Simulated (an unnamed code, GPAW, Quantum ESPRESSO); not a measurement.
# Photoemission of K on a BP sheet in every 14 sites, part 2 of 7

Aim: core-level components, unfolded bands and work function of K on a BP sheet in every 14 sites.

unnamed code, Quantum ESPRESSO 7.5 and GPAW 26.7.0; DFT, PBEsol, plane-wave PAW, default files, scalar-relativistic (the session's first sound run).

So far, gap on the path (eV): step 2 (the plain sheet) 0.868.

## 3. Relaxation

System of this step: KB7P7. The cell holds 15 atoms: 1 K, 7 B and 7 P. Its edges and angles: a = 8.493 Å, b = 8.493 Å, c = 16.483 Å, α = 90.0°, β = 90.0°, γ = 120.0°. It derives from BP. How the cell was made: modified sheet; group set above the sheet; group: K. Vacuum lies along c.

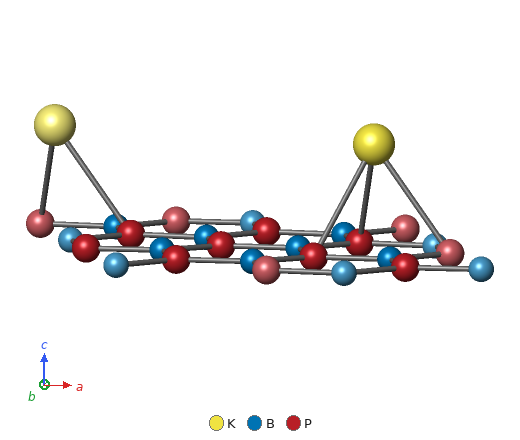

The cell of this step (potassium yellow, boron blue, phosphorus red). Some periodic images of atoms are drawn too.

The cut or typed positions aren't at rest, and spectra shift with geometry, so the relaxation comes first. A dipole correction cancels the field between unlike faces.

The input, input.yaml:

```yaml
crystal:
  lattice:
    - [8.025, 2.7799415461, 0.0]
    - [-6.42, 5.5598830923, 0.0]
    - [0.0, 0.0, 16.4831309157]
  atoms:
    - { symbol: K, position: [0.856629515, 0.568219574, 0.5753234], spin: 0.3 }
    - { symbol: B, position: [0.192618105, 0.240692742, 0.426583151] }
    - { symbol: B, position: [0.476864693, 0.09474973, 0.426148311] }
    - { symbol: P, position: [0.094687917, 0.620260634, 0.425693901] }
    - { symbol: P, position: [0.519915597, 0.902682352, 0.42550197] }
    - { symbol: B, position: [0.61899631, 0.528061568, 0.425380874], spin: 0.3 }
    - { symbol: B, position: [0.906651326, 0.382232124, 0.425284322] }
    - { symbol: P, position: [0.954715901, 0.192122288, 0.425280294] }
    - { symbol: P, position: [0.811143551, 0.763029921, 0.425195613], spin: 0.3 }
    - { symbol: B, position: [0.762602606, 0.951663588, 0.425123641], spin: 0.3 }
    - { symbol: P, position: [0.377133517, 0.475903674, 0.425043105] }
    - { symbol: B, position: [0.332192649, 0.666433117, 0.424988698] }
    - { symbol: P, position: [0.236682291, 0.049391142, 0.4248584] }
    - { symbol: P, position: [0.667505187, 0.332285107, 0.424791941] }
    - { symbol: B, position: [0.048472172, 0.810947192, 0.4246766], spin: 0.3 }
magnetization:
  spin_polarized: true
kpoints:
  mp_grid: { grid: [3, 3, 1] }
scf:
  occupations: { method: fermi_dirac, width: 0.03 }
  n_extra_bands: 13
hamiltonian:
  xc: pbesol
  pseudopotentials: { kind: paw }
output:
  forces: true
  write_potential: true
  volumetric_format: []
efield:
  axis: 3
  dipole_correction: true
relax:
  f_tol: 0.03
  max_steps: 45
```

The run is started by

```sh
$ dft run input.yaml --threads 8 --pin off --max-ram 22528MiB --backend cpu --events-out ev --progress --plain --runs-dir out
```

Numbers of over 12 decimals in the logs are rounded to 6 here.

What it wrote:

```text
Warning: the band count 46 (scf.n_extra_bands) hosts the net moment |M| = 1.5000 μB (N_el = 65) but caps the reachable moment at 2·n_bands − N_el = 27.0000 μB, below the 49 bands that the automatic rule leaves for it — a moment growing past the seed, or the majority channel's smearing tail, pins there with fewer empty majority states than that count leaves; raise or omit scf.n_extra_bands unless the cap is intended
[...]
Crystal: 15 atoms, lattice volume = 1029.623 Å³
Basis set: ecut = 420 eV, 20125 PW (Γ), exchange–correlation on 120×120×240 points (8 copies of the dense FFT grid, shifted against one another)
Bands: 46, of which v1, the nominal top of the filled ones, is band 33 counted from 1 (32 counted from 0)
Symmetry: 1 space group operations
k-points: 5 of 9 (time reversal used)
[...]
Starting moments: Σ|m| = 1.5 μB on 5 of 15 sites
[...]
SCF iter   1: F=—  HF=-7772.067501 eV  |F-HF|=—  |Δ(HF+E_count)|=         —  Δρ=1.92e-2 (↑1.79e-2 ↓1.92e-2)  dr2=1.92e1  dr2_m=8.19e-2  M=0.402 μB ∫|m|=0.456 μB  β_m=0.30  ethr=3.10e-3  p=-0.000 e·Å  D=-2.12e-7 V/Å  ΔV_dip=0.00 eV  dr2_dipole=3.10e-1  V_vac-E_F(+/−)=6.07/6.07 eV  ⟨swp⟩=10.2  Hψ=2900  notcnv=0  defer=1
efield: sawtooth ramp at fractional position 0.9500 (placed from the atoms, in the widest stretch of the axis that holds none; the zero of the levels goes with the place), width 0.1000; the density the first Hamiltonian is built on has a dipole p = -0.000 e·Å; the dipole correction subtracts the counter field D = -2.12e-7 V/Å, which shifts the + side's vacuum level by +0.00 eV against the − side's; the planar-averaged density in the ramp window peaks in size at 2.9e-6 e/Å³
[...]
spin=Collinear: LDOS preconditioning applied to the charge; magnetization (m = ρ↑ − ρ↓) channel mixes plain (no charge-response kernel on spin).
SCF iter   2: F=—  HF=-7767.791933 eV  |F-HF|=—  |Δ(HF+E_count)|=    4.28e0  Δρ=1.20e-2 (↑1.11e-2 ↓1.20e-2)  dr2=7.85e0  dr2_m=4.23e-2  M=0.385 μB ∫|m|=0.425 μB  β_m=0.30  ethr=3.10e-3  p=0.343 e·Å  D=6.03e-2 V/Å  ΔV_dip=-0.99 eV  dr2_dipole=1.48e-1  V_vac-E_F(+/−)=4.51/5.50 eV  ⟨swp⟩=3.8  Hψ=951  notcnv=0  defer=41  κ⁻¹=1.0e0(r=1)
[...]
SCF iter   7: F=—  HF=-7764.803278 eV  |F-HF|=—  |Δ(HF+E_count)|=   3.66e-3  Δρ=5.24e-4 (↑4.45e-4 ↓5.24e-4)  dr2=1.52e-3  dr2_m=2.00e-3  M=0.313 μB ∫|m|=0.332 μB  β_m=0.88  ethr=4.70e-6  p=1.041 e·Å  D=1.83e-1 V/Å  ΔV_dip=-3.02 eV  dr2_dipole=5.72e-6  V_vac-E_F(+/−)=1.05/4.07 eV  ⟨swp⟩=7.4  Hψ=1148  notcnv=0  defer=44
[...]
spin-set hold released at iteration 7 (site moments contracting): the magnetisation degrees of freedom join the quasi-Newton model from the next iteration; the mixer history was flushed
SCF iter   8: F=—  HF=-7764.805595 eV  |F-HF|=—  |Δ(HF+E_count)|=   2.32e-3  Δρ=2.15e-4 (↑1.49e-4 ↓2.15e-4)  dr2=9.02e-4  dr2_m=1.95e-4  M=0.276 μB ∫|m|=0.292 μB  β_m=0.38  ethr=2.34e-6  p=1.040 e·Å  D=1.83e-1 V/Å  ΔV_dip=-3.01 eV  dr2_dipole=2.18e-6  V_vac-E_F(+/−)=1.05/4.06 eV  ⟨swp⟩=4.6  Hψ=835  notcnv=0  defer=40
density mixer auto → msr1: a metal under ldos (density of states about μ 0.49 of a free-electron gas's, 86 screened modes)
SCF iter   9: F=—  HF=-7764.805954 eV  |F-HF|=—  |Δ(HF+E_count)|=   3.59e-4  Δρ=1.31e-4 (↑9.21e-5 ↓1.31e-4)  dr2=4.24e-4  dr2_m=6.58e-5  M=0.246 μB ∫|m|=0.260 μB  β_m=0.69  ethr=1.39e-6  p=1.038 e·Å  D=1.82e-1 V/Å  ΔV_dip=-3.01 eV  dr2_dipole=5.20e-7  V_vac-E_F(+/−)=1.05/4.06 eV  ⟨swp⟩=4.0  Hψ=733  notcnv=0  defer=41
[...]
SCF iter  17: F=-7764.806504 eV  HF=-7764.806504 eV  |F-HF|=4.86e-8  |Δ(HF+E_count)|=   4.14e-7  Δρ=1.09e-6 (↑9.07e-7 ↓1.09e-6)  dr2=7.47e-8  dr2_m=8.57e-10  M=-0.001 μB ∫|m|=0.001 μB  ethr=4.03e-10  p=1.036 e·Å  D=1.82e-1 V/Å  ΔV_dip=-3.00 eV  dr2_dipole=2.36e-11  V_vac-E_F(+/−)=1.05/4.05 eV  ⟨swp⟩=13.6  Hψ=3646  notcnv=0
WARN: the starting moments were not kept: the SCF closed with an absolute magnetisation of 5.5e-4 μB, where they sum to 1.5 μB in size (5 sites). That is at most 0.1 of that sum. Measured as dr2_m measures the in/out step, that magnetisation stands 9.4e-9 eV from none, at or under the dr2_threshold of 2.3e-5 eV: it is no larger than a step whose dr2_m would equal this threshold. The system may hold no moment; this SC [...]
SCF 1 converged in 17 iterations: F = -7764.806504 eV  dr2 = 7.47e-8
[...]
relax step   1: F+E_penalty+E_count = -7764.80650430 eV  Δ(F+E_penalty+E_count) = +0.000e0 eV  max|allowed force component| = 7.314e-1 eV/Å  Δτ_max = 0.0000 Å  (17 SCF iters, dr2 threshold 2.25e-5 eV, accepted)
[...]
Starting moments: Σ|m| = 1.5 μB on 5 of 15 sites; this step starts from the density that it was given
[...]
iter 1 solved again at ethr=6.41e-5 eV; its pass at ethr=3.10e-3 eV (dr2=4.17e-2 eV) is discarded
SCF iter   1: F=—  HF=-7764.907323 eV  |F-HF|=—  |Δ(HF+E_count)|=         —  Δρ=9.40e-4 (↑9.24e-4 ↓9.40e-4)  dr2=4.24e-2  dr2_m=3.73e-4  M=-0.001 μB ∫|m|=0.014 μB  β_m=0.30  ethr=6.41e-5  p=1.036 e·Å  D=1.82e-1 V/Å  ΔV_dip=-3.00 eV  dr2_dipole=1.33e-3  V_vac-E_F(+/−)=1.02/4.02 eV  ⟨swp⟩=5.1  Hψ=2567  notcnv=0  defer=46
efield: sawtooth ramp at fractional position 0.9500 (handed on by an earlier solve), width 0.1000; the density the first Hamiltonian is built on has a dipole p = 1.036 e·Å; the dipole correction subtracts the counter field D = 1.82e-1 V/Å, which shifts the + side's vacuum level by -3.00 eV against the − side's; the planar-averaged density in the ramp window peaks in size at 3.0e-6 e/Å³
[...]
SCF iter   2: F=—  HF=-7764.900527 eV  |F-HF|=—  |Δ(HF+E_count)|=   6.80e-3  Δρ=6.35e-4 (↑6.17e-4 ↓6.35e-4)  dr2=2.04e-2  dr2_m=1.99e-4  M=-0.001 μB ∫|m|=0.012 μB  β_m=0.56  ethr=6.41e-5  p=1.047 e·Å  D=1.84e-1 V/Å  ΔV_dip=-3.03 eV  dr2_dipole=7.96e-4  V_vac-E_F(+/−)=0.99/4.02 eV  ⟨swp⟩=5.2  Hψ=657  notcnv=0  defer=44
[...]
SCF iter   7: F=-7764.897136 eV  HF=-7764.897138 eV  |F-HF|=1.35e-6  |Δ(HF+E_count)|=   2.10e-6  Δρ=6.21e-6 (↑6.21e-6 ↓6.16e-6)  dr2=3.97e-6  dr2_m=1.41e-8  M=-0.001 μB ∫|m|=0.001 μB  ethr=5.14e-8  p=1.086 e·Å  D=1.91e-1 V/Å  ΔV_dip=-3.14 eV  dr2_dipole=1.95e-9  V_vac-E_F(+/−)=0.89/4.03 eV  ⟨swp⟩=15.0  Hψ=3950  notcnv=0
the starting moments were not kept: the SCF closed with an absolute magnetisation of 9.1e-4 μB, where they sum to 1.5 μB in size (5 sites). That is at most 0.1 of that sum. Measured as dr2_m measures the in/out step, that magnetisation stands 2.3e-8 eV from none, at or under the dr2_threshold of 3.3e-5 eV: it is no larger than a step whose dr2_m would equal this threshold.
SCF 2 converged in 7 iterations: F = -7764.897136 eV  dr2 = 3.97e-6
  Residual-converged pass: ⟨swp⟩=1.0  Hψ=500  notcnv=0  max |occ|·‖R‖ = 7.0e-9 eV (tolerance 1.0e-8 eV)  dr2=3.97e-6  dr2_m=1.41e-8  dr2_onsite=3.73e-8  max |Δocc| = 1.2e-10
relax step   2: F+E_penalty+E_count = -7764.89713637 eV  Δ(F+E_penalty+E_count) = -9.063e-2 eV  max|allowed force component| = 4.285e-1 eV/Å  Δτ_max = 0.0633 Å  (7 SCF iters, dr2 threshold 3.34e-5 eV, accepted)
SCF iter   1: F=—  HF=-7764.930699 eV  |F-HF|=—  |Δ(HF+E_count)|=         —  Δρ=7.62e-4 (↑7.56e-4 ↓7.62e-4)  dr2=2.47e-2  dr2_m=1.51e-4  M=-0.000 μB ∫|m|=0.008 μB  β_m=0.35  ethr=4.38e-4  p=1.086 e·Å  D=1.91e-1 V/Å  ΔV_dip=-3.14 eV  dr2_dipole=2.34e-4  V_vac-E_F(+/−)=0.89/4.04 eV  ⟨swp⟩=10.0  Hψ=1526  notcnv=0  defer=44
[...]
spin=Collinear: Resta preconditioning applied to the charge; magnetization (m = ρ↑ − ρ↓) channel mixes plain (no charge-response kernel on spin).
SCF iter   2: F=—  HF=-7764.924768 eV  |F-HF|=—  |Δ(HF+E_count)|=   5.93e-3  Δρ=4.78e-4 (↑4.71e-4 ↓4.78e-4)  dr2=6.77e-3  dr2_m=7.53e-5  M=-0.001 μB ∫|m|=0.006 μB  β_m=0.54  ethr=3.80e-5  p=1.075 e·Å  D=1.89e-1 V/Å  ΔV_dip=-3.11 eV  dr2_dipole=2.54e-5  V_vac-E_F(+/−)=0.92/4.03 eV  ⟨swp⟩=4.4  Hψ=863  notcnv=0  defer=42  κ⁻¹=1.0e0(r=1)
density mixer auto → broyden: gapped, with many states about μ (density of states about μ 0.49 of a free-electron gas's, 86 screened modes)
SCF iter   3: F=—  HF=-7764.923543 eV  |F-HF|=—  |Δ(HF+E_count)|=   1.22e-3  Δρ=2.28e-4 (↑2.25e-4 ↓2.28e-4)  dr2=1.17e-3  dr2_m=1.21e-5  M=-0.001 μB ∫|m|=0.003 μB  β_m=1.20  ethr=1.04e-5  p=1.068 e·Å  D=1.88e-1 V/Å  ΔV_dip=-3.09 eV  dr2_dipole=4.08e-7  V_vac-E_F(+/−)=0.94/4.03 eV  ⟨swp⟩=4.4  Hψ=913  notcnv=0  defer=36  κ⁻¹=1.1e-1(r=2)
[...]
SCF iter   6: F=-7764.923807 eV  HF=-7764.923806 eV  |F-HF|=3.90e-7  |Δ(HF+E_count)|=   7.04e-6  Δρ=7.94e-6 (↑7.66e-6 ↓7.94e-6)  dr2=2.44e-6  dr2_m=1.40e-9  M=-0.001 μB ∫|m|=0.001 μB  ethr=1.77e-8  p=1.063 e·Å  D=1.87e-1 V/Å  ΔV_dip=-3.08 eV  dr2_dipole=1.64e-8  V_vac-E_F(+/−)=0.95/4.03 eV  ⟨swp⟩=14.2  Hψ=3792  notcnv=0
[...]
SCF 3 converged in 6 iterations: F = -7764.923807 eV  dr2 = 2.44e-6
[...]
relax step   3: F+E_penalty+E_count = -7764.92380659 eV  Δ(F+E_penalty+E_count) = -2.667e-2 eV  max|allowed force component| = 2.572e-2 eV/Å  Δτ_max = 0.0434 Å  (6 SCF iters, dr2 threshold 1.15e-5 eV, accepted)
[...]
SCF iter   4: F=-7764.923807 eV  HF=-7764.923807 eV  |F-HF|=1.29e-8  |Δ(HF+E_count)|=   1.16e-7  Δρ=6.48e-7 (↑6.44e-7 ↓6.48e-7)  dr2=1.94e-8  dr2_m=2.03e-11  M=-0.001 μB ∫|m|=0.001 μB  ethr=1.54e-10  p=1.062 e·Å  D=1.87e-1 V/Å  ΔV_dip=-3.08 eV  dr2_dipole=2.75e-11  V_vac-E_F(+/−)=0.96/4.03 eV  ⟨swp⟩=11.5  Hψ=3044  notcnv=0
[...]
SCF 4 converged in 4 iterations: F = -7764.923807 eV  dr2 = 1.94e-8
relax step   4: F+E_penalty+E_count = -7764.92380708 eV  Δ(F+E_penalty+E_count) = -4.942e-7 eV  max|allowed force component| = 2.579e-2 eV/Å  Δτ_max = 0.0000 Å  (4 SCF iters, accepted)
NSCF: frozen V_eff on 5 k-points
the band table was solved once a step of the walk had ended and its energy, with any forces and stress, was formed, with the checks that follow a solve (3689 applications of the Hamiltonian). They found nothing against the state; the energy, forces and stress were not computed again (output.eigenvalues in the input reference)
WARN: The input density's exchange-correlation potential varies sharply where the density is thin. Do not read a vacuum level from v_tot or v_xc, or from such a field of the output density. On a cell that repeats whose density bears no net charge and no dipole along the vacuum's axis use v_es (v_loc + v_h of the components); under efield.dipole_correction with no amplitude use v_es + v_field, which holds any external [...]
SCF converged after 4 iterations
Stability not checked: this state was not tested for a lower state beside it, because the mixer in use, unlike msr1, does not test its closes by its own steps (another_mixer; see scf.mixing.algorithm and scf.lower_state_search)
Magnetization: -0.0007 μB (32.4996 up, 32.5004 down)
Absolute magnetization: 0.0007 μB (∫|ρ↑−ρ↓|, with the PAW one-centre terms)
[...]
Per-site moments (μB) at R_I (Å): [(-8.666628845192373e-6, 1.292619), (-2.4665455229548944e-5, 0.764498), (-2.1233068613157756e-5, 0.763746), (-6.1417388680888215e-6, 0.764604), (-4.890052452705782e-6, 0.763682), (-3.2554474868754305e-5, 0.763504), (-3.2562620277386404e-5, 0.763455), (-2.043328063063574e-6, 0.763455), (-6.176002357641806e-6, 0.764605), (-2.1218797860502475e-5, 0.763768), (-2.073253763128711e-6, 0.763504), (-2.1116616985018403e-5, 0.763682), (-2.0254771020563883e-6, 0.763399), (-6.158132221257068e-6, 0.764509), (-3.255096800515934e-5, 0.763399)]
Free energy (F): -7764.923807 eV
[...]
Internal energy: -7764.896623 eV  (E = F + TS)
E sigma→0 (E₀):  -7764.910215 eV
Entropy (-TS):   -0.027184 eV (-1.812 meV/atom)
Fermi energy:    -0.180288 eV
Dipole field:    D = 0.186711 V/Å  (p = 1.062398 e·Å, saw-weighted, corrected)
Work function:   Φ+ = 0.9560 eV   Φ− = 4.0336 eV
Levels:          The Fermi level and band energies are counted from a zero that moves with the ramp; work functions are not
[...]
--- Forces (eV/Å), atoms counted from 1 ---
  atom   1  K     -0.00080377     0.00183571    -0.01415466
  atom   2  B     -0.00154200    -0.00130660     0.00772451
  atom   3  B     -0.00153095    -0.00653186     0.00972454
  atom   4  P     -0.01205477    -0.00474491    -0.02408028
  atom   5  P      0.00008651     0.00236978     0.00202032
  atom   6  B     -0.00787327    -0.00066231     0.00871170
  atom   7  B      0.00192009    -0.00802192     0.00946681
  atom   8  P      0.00881425     0.00159555     0.00713259
  atom   9  P      0.01209108    -0.00653632    -0.02253439
  atom  10  B     -0.00241603     0.00012144     0.00959122
  atom  11  P     -0.00204523    -0.00455527     0.00769336
  atom  12  B      0.00396710    -0.00079059     0.01006975
  atom  13  P     -0.00335363     0.00748259     0.00849276
  atom  14  P      0.00274143     0.01737095    -0.02578132
  atom  15  B      0.00194568     0.00225389     0.00601383
  max |Σ_I F_I| component: 1.20e-4 eV/Å
--- Band table (eV; the first three rows and the last of 10) ---
  k-point 0 ↑: bands = [... 29 lower, -3.3350, -2.9530, -2.9513, 0.2277, 1.2354, 1.2357, 1.3845, 1.3847, ... 9 higher]
  k-point 1 ↑: bands = [... 29 lower, -2.7544, -2.5849, -2.1941, -0.1705, 0.1246, 0.3941, 0.4694, 1.5635, ... 9 higher]
  k-point 2 ↑: bands = [... 29 lower, -2.7542, -2.5851, -2.1946, -0.1698, 0.1243, 0.3941, 0.4697, 1.5634, ... 9 higher]
  k-point 4 ↓: bands = [... 29 lower, -2.7546, -2.5850, -2.1945, -0.1702, 0.1249, 0.3939, 0.4694, 1.5633, ... 9 higher]
--- Relaxed structure (4 steps of the walk, 4 accepted, 0 SCFs on fresh bases) ---
  F+E_penalty+E_count = -7764.92380708 eV   max|allowed force component| = 2.579e-2 eV/Å
  atoms:
    - { symbol: K, position: [0.856773, 0.571215, 0.576710] }
    - { symbol: B, position: [0.190485, 0.238630, 0.428410] }
    - { symbol: B, position: [0.475327, 0.094965, 0.427353] }
    - { symbol: P, position: [0.096571, 0.619725, 0.419936] }
    - { symbol: P, position: [0.523802, 0.905281, 0.428190] }
    - { symbol: B, position: [0.619044, 0.524360, 0.423259] }
    - { symbol: B, position: [0.904749, 0.381462, 0.423232] }
    - { symbol: P, position: [0.952572, 0.191646, 0.428294] }
    - { symbol: P, position: [0.809386, 0.763630, 0.419964] }
    - { symbol: B, position: [0.761982, 0.953801, 0.427380] }
    - { symbol: P, position: [0.381381, 0.476520, 0.428259] }
    - { symbol: B, position: [0.334147, 0.667137, 0.427362] }
    - { symbol: P, position: [0.237470, 0.047719, 0.428312] }
    - { symbol: P, position: [0.665448, 0.332504, 0.419845] }
    - { symbol: B, position: [0.047673, 0.810080, 0.423370] }
```

Elapsed: 90 s, on 8 threads of Arm Neoverse N1, shared host; peak memory 2.2 GiB.

The steps of the relaxation:

```tsv
step	energy less that of the first step (eV)	largest force component (eV/Å)
1	0.0000	0.7314
2	-0.0906	0.4285
3	-0.1173	0.0257
4	-0.1173	0.0258
```

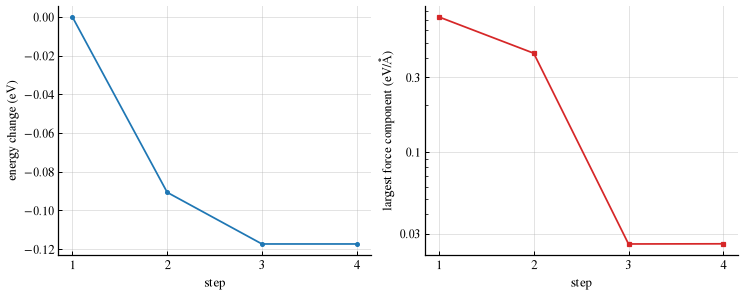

Energy and largest force along the relaxation.

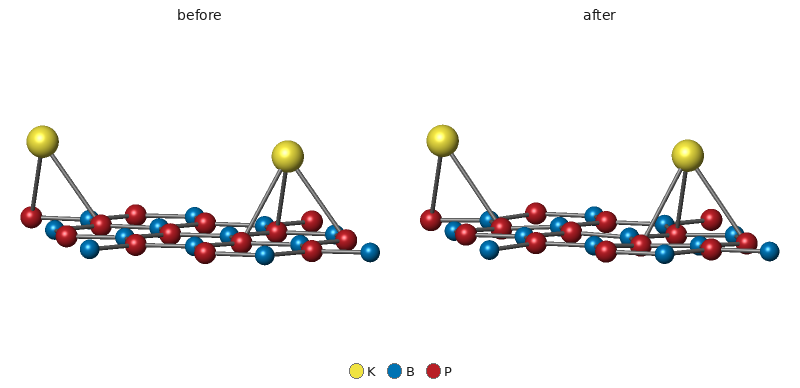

The structure before and after the relaxation, drawn at the same scale.

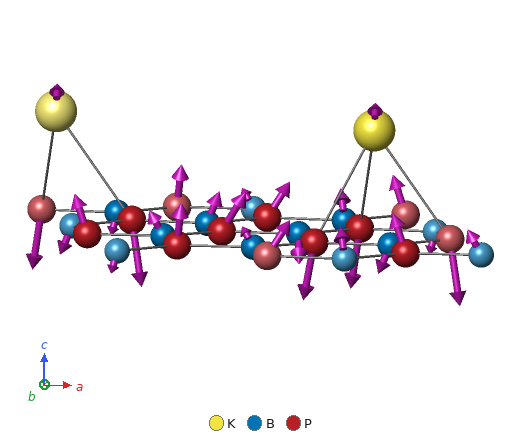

Displacements in the relaxation, exaggerated; the longest in the cell stands for 0.10 Å. Some periodic images of atoms are drawn too.

The atoms that moved most (Å):

```tsv
atom	dx	dy	dz	length
P4	0.019	0.002	-0.095	0.097
P9	-0.018	-0.002	-0.086	0.088
P14	-0.018	-0.004	-0.082	0.084
P11	0.030	0.015	0.053	0.063
P13	0.017	-0.007	0.057	0.060
P5	0.015	0.025	0.044	0.053
P8	-0.014	-0.009	0.050	0.052
B6	0.024	-0.020	-0.035	0.047
```

This step gave:

```
free energy               : -7764.9238 eV
energy at zero smearing   : -7764.9102 eV
smearing term TS          : 0.02718 eV
Fermi energy              : -0.1803 eV
magnetization             : 0 μB
absolute magnetization    : 0 μB
symmetry operations       : 1
work function, upper face : 0.956 eV
work function, lower face : 4.034 eV
```

The relaxation ends 7.8 meV an atom lower, with a largest force component of 0.026 eV/Å. No moment survives the cycle: this start ends non-magnetic.

(Part 2 of 7 ends here.)

[Logs are printed without paths, hosts, clocks, repeated set-up lines and the standing remarks that a program may print on its own settings, such as how far it seeks lower states.]

[Hosts, paths, dates, database ids (printed as entryN), source tags and the programs' standing remarks are cut or masked in the printed files.]

[Maps of the electrostatic potential energy from the unnamed code leave out the sawtooth potential of an applied field or a dipole correction, so their vacuum need not be flat; work functions include it.]
